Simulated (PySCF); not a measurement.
# BHF2 (SMILES FBF) at 5 levels

Aim: a comparison of 5 runs (HF/STO-3G, HF/3-21G, HF/def2-SVP, HF/6-31+G*, B3LYP/6-31G*) of BHF2. 

The results are computed with PySCF 2.14.0.

## Step 1: The molecule

BHF2: 4 atoms, total charge 0, spin state singlet. As SMILES, `FBF`. Geometry: relaxed at PBE0-D4/def2-TZVP.

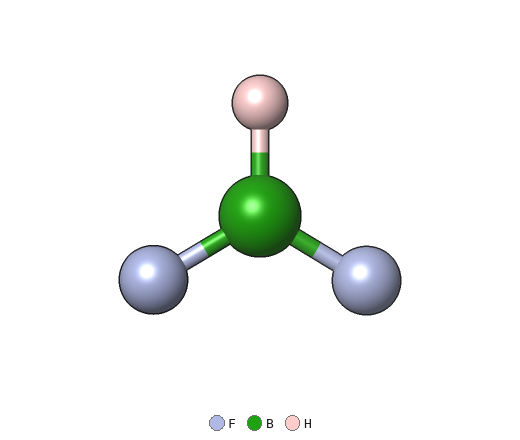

Viewed from a chosen angle; fluorine light blue, boron green, hydrogen pink.

## Step 2: Energy and forces at HF/STO-3G (run 1)

Contents of input.py:

```python
from pyscf import gto, scf

molecule = gto.M(
    atom='''
F      1.154300     0.456900    -0.361900
B     -0.001900    -0.031000     0.025200
F     -1.095400     0.528700    -0.438900
H     -0.057000    -0.954600     0.775600
''',
    basis='sto-3g',
    charge=0,
    max_memory=1860,
    spin=0,
    verbose=3,
)

mf = scf.RHF(molecule)
mf.conv_tol = 1e-10
mf.kernel()
if not mf.converged:
    mf = mf.newton().run(mf.mo_coeff, mf.mo_occ)

e_final = mf.e_tot
print(f'total energy: {e_final:.8f} hartree')
grad = mf.nuc_grad_method().kernel()
mf.analyze()
```

Run with:

```sh
$ OMP_NUM_THREADS=1 python input.py
```

Standard output:

```text
converged SCF energy = -221.134594285724
total energy: -221.13459429 hartree
--------------- RHF gradients ---------------
         x                y                z
0 F     0.0116914556     0.0050261899    -0.0039913702
1 B    -0.0000289461     0.0012800642    -0.0010347658
2 F    -0.0109533809     0.0057108538    -0.0047354912
3 H    -0.0007091286    -0.0120171079     0.0097616273
----------------------------------------------
**** MO energy ****
MO #1   energy= -25.962933726086   occ= 2
MO #2   energy= -25.9627802744603  occ= 2
MO #3   energy= -7.50131029494714  occ= 2
MO #4   energy= -1.53871943706303  occ= 2
MO #5   energy= -1.50228307808991  occ= 2
MO #6   energy= -0.678035690204415 occ= 2
MO #7   energy= -0.622437298424692 occ= 2
MO #8   energy= -0.592384746859288 occ= 2
MO #9   energy= -0.564842190356423 occ= 2
MO #10  energy= -0.479117850177435 occ= 2
MO #11  energy= -0.469829774510148 occ= 2
MO #12  energy= -0.425741052172035 occ= 2
MO #13  energy= 0.309387493300937  occ= 0
MO #14  energy= 0.64032221167173   occ= 0
MO #15  energy= 0.761845609584042  occ= 0
MO #16  energy= 0.812268690842888  occ= 0
 ** Mulliken atomic charges  **
charge of    0F =     -0.09128
charge of    1B =      0.25661
charge of    2F =     -0.09121
charge of    3H =     -0.07412
Dipole moment(X, Y, Z, Debye): -0.01617, -0.26317,  0.21388
```

Run time: 1.9 s. Hardware: 1 thread of Intel Xeon at 2.50GHz (Skylake/Cascade Lake), shared host; peak memory 0.12 GiB.

## Step 3: Energy and gradient at HF/3-21G (run 2)

Contents of calc.py:

```python
from pyscf import gto, scf

mol = gto.M(
    atom='''
F      2.181311     0.863416    -0.683892
B     -0.003590    -0.058582     0.047621
F     -2.070006     0.999098    -0.829401
H     -0.107714    -1.803933     1.465672
''',
    charge=0,
    unit='bohr',
    verbose=3,
    spin=0,
    basis='3-21g',
    max_memory=1860,
)

mf = scf.RHF(mol)
mf.conv_tol = 1e-10
mf.kernel()
if not mf.converged:
    mf = mf.newton().run(mf.mo_coeff, mf.mo_occ)

etot = mf.e_tot
print('E = %.10f Eh' % etot)
grad = mf.nuc_grad_method().kernel()
dip = mf.dip_moment()
pop, q = mf.mulliken_pop()
```

Run with:

```sh
$ OMP_NUM_THREADS=1 python calc.py
```

Standard output:

```text
converged SCF energy = -223.059759657404
E = -223.0597596574 Eh
--------------- RHF gradients ---------------
         x                y                z
0 F    -0.0232777151    -0.0107718962     0.0085632543
1 B     0.0017171219     0.0306317240    -0.0248839710
2 F     0.0220071893    -0.0122620264     0.0101496754
3 H    -0.0004465961    -0.0075978014     0.0061710412
----------------------------------------------
Dipole moment(X, Y, Z, Debye): -0.05623, -0.93228,  0.75755
 ** Mulliken pop  **
pop of  0 F 1s            1.98492
pop of  0 F 2s            0.44484
pop of  0 F 3s            1.52676
pop of  0 F 2px           0.78477
pop of  0 F 2py           0.84534
pop of  0 F 2pz           0.84225
pop of  0 F 3px           0.93937
pop of  0 F 3py           1.00430
pop of  0 F 3pz           1.01149
pop of  1 B 1s            1.98643
pop of  1 B 2s            0.42480
pop of  1 B 3s            0.29110
pop of  1 B 2px           0.38498
pop of  1 B 2py           0.38402
pop of  1 B 2pz           0.30073
pop of  1 B 3px           0.02786
pop of  1 B 3py           0.16537
pop of  1 B 3pz           0.15814
pop of  2 F 1s            1.98492
pop of  2 F 2s            0.44484
pop of  2 F 3s            1.52676
pop of  2 F 2px           0.79504
pop of  2 F 2py           0.83987
pop of  2 F 2pz           0.83748
pop of  2 F 3px           0.94890
pop of  2 F 3py           0.99917
pop of  2 F 3pz           1.00702
pop of  3 H 1s            0.46323
pop of  3 H 2s            0.64530
 ** Mulliken atomic charges  **
charge of    0F =     -0.38405
charge of    1B =      0.87658
charge of    2F =     -0.38400
charge of    3H =     -0.10853
```

It took 2.1 s on 1 thread of Intel Xeon at 2.50GHz (Skylake/Cascade Lake), shared host; peak memory 0.12 GiB.

Runs 3 to 4 aren't shown in full; the table further down has their settings and results.

## Step 4: Energy and forces at B3LYP/6-31G(d) (Cartesian functions) (run 5)

Contents of job.py:

```python
from pyscf import gto, dft

system = gto.M(
    atom='''
F      2.181311     0.863416    -0.683892
B     -0.003590    -0.058582     0.047621
F     -2.070006     0.999098    -0.829401
H     -0.107714    -1.803933     1.465672
''',
    unit='bohr',
    spin=0,
    basis='6-31g*',
    max_memory=1860,
    cart=True,
    verbose=3,
)

mf = dft.RKS(system, xc='b3lyp')
mf.conv_tol = 1e-10
mf.grids.level = 5
mf.kernel()
if not mf.converged:
    mf = mf.newton().run(mf.mo_coeff, mf.mo_occ)

e_final = mf.e_tot
print(f'total energy: {e_final:.8f} hartree')
grad = mf.nuc_grad_method().kernel()
dip = mf.dip_moment()
pop, q = mf.mulliken_pop()
```

Run with:

```sh
$ OMP_NUM_THREADS=1 python job.py
```

Standard output:

```text
converged SCF energy = -225.245228716583
total energy: -225.24522872 hartree
--------------- RKS gradients ---------------
         x                y                z
0 F    -0.0060058428    -0.0017480407     0.0013730156
1 B     0.0001816938     0.0044404537    -0.0036038529
2 F     0.0058511854    -0.0021558813     0.0018036836
3 H    -0.0000268034    -0.0005369939     0.0004346149
----------------------------------------------
Dipole moment(X, Y, Z, Debye): -0.03159, -0.51997,  0.42252
 ** Mulliken pop  **
pop of  0  F 1s           1.99301
pop of  0  F 2s           0.96152
pop of  0  F 3s           0.86659
pop of  0  F 2px          1.07977
pop of  0  F 2py          1.13166
pop of  0  F 2pz          1.12325
pop of  0  F 3px          0.58335
pop of  0  F 3py          0.68355
pop of  0  F 3pz          0.69338
pop of  0  F 3dxx         0.03195
pop of  0  F 3dxy         0.00351
pop of  0  F 3dxz         0.00341
pop of  0  F 3dyy         0.01925
pop of  0  F 3dyz         0.00085
pop of  0  F 3dzz         0.01859
pop of  1  B 1s           1.99195
pop of  1  B 2s           0.53876
pop of  1  B 3s           0.26525
pop of  1  B 2px          0.48859
pop of  1  B 2py          0.45992
pop of  1  B 2pz          0.37373
pop of  1  B 3px          0.03993
pop of  1  B 3py          0.11669
pop of  1  B 3pz          0.11834
pop of  1  B 3dxx         0.03907
pop of  1  B 3dxy         0.04359
pop of  1  B 3dxz         0.03739
pop of  1  B 3dyy         0.01393
pop of  1  B 3dyz         0.01529
pop of  1  B 3dzz         0.00057
pop of  2  F 1s           1.99301
pop of  2  F 2s           0.96153
pop of  2  F 3s           0.86651
pop of  2  F 2px          1.09033
pop of  2  F 2py          1.12604
pop of  2  F 2pz          1.11834
pop of  2  F 3px          0.59681
pop of  2  F 3py          0.67630
pop of  2  F 3pz          0.68706
pop of  2  F 3dxx         0.03021
pop of  2  F 3dxy         0.00340
pop of  2  F 3dxz         0.00326
pop of  2  F 3dyy         0.02017
pop of  2  F 3dyz         0.00112
pop of  2  F 3dzz         0.01941
pop of  3  H 1s           0.52240
pop of  3  H 2s           0.54746
 ** Mulliken atomic charges  **
charge of    0F =     -0.19362
charge of    1B =      0.45699
charge of    2F =     -0.19350
charge of    3H =     -0.06986
```

Run time: 14 s. Hardware: 1 thread of Intel Xeon at 2.50GHz (Skylake/Cascade Lake), shared host; peak memory 0.49 GiB.

## Step 5: All runs side by side

```tsv
run	level	Cartesian functions	integration grid	energy (Eh)	dipole moment (D)	HOMO energy (eV)	LUMO energy (eV)	wall time
1	HF/STO-3G	no	–	-221.134594	0.34	-11.59	8.42	1.9 s
2	HF/3-21G	no	–	-223.059760	1.20	-15.02	4.04	2.1 s
3	HF/def2-SVP	no	–	-224.083680	1.12	-15.20	3.66	2.6 s
4	HF/6-31+G* (spherical functions)	no	–	-224.268498	1.19	-15.30	1.67	4.5 s
5	B3LYP/6-31G* (Cartesian functions)	yes	5	-225.245229	0.67	-10.24	0.08	14 s
```

## Step 6: What came out

| quantity | value |
| --- | --- |
| run 5: total energy | -225.24523 Eh |
| run 5: dipole moment | 0.67 D |
| run 5: HOMO energy | -10.24 eV |
| run 5: LUMO energy | 0.08 eV |
| run 5: HOMO–LUMO gap | 10.32 eV |
| run 5: largest force on an atom | 0.334 eV/Å |

The dipole moment (its size) runs from 0.34 D (HF/STO-3G) to 1.20 D (HF/3-21G). The HOMO–LUMO gap runs from 10.32 eV (B3LYP/6-31G*) to 20.00 eV (HF/STO-3G). The two ends differ in method and basis. In run 1 the basis is minimal, so the values are rough. All runs together took 26 s, the longest 14 s.
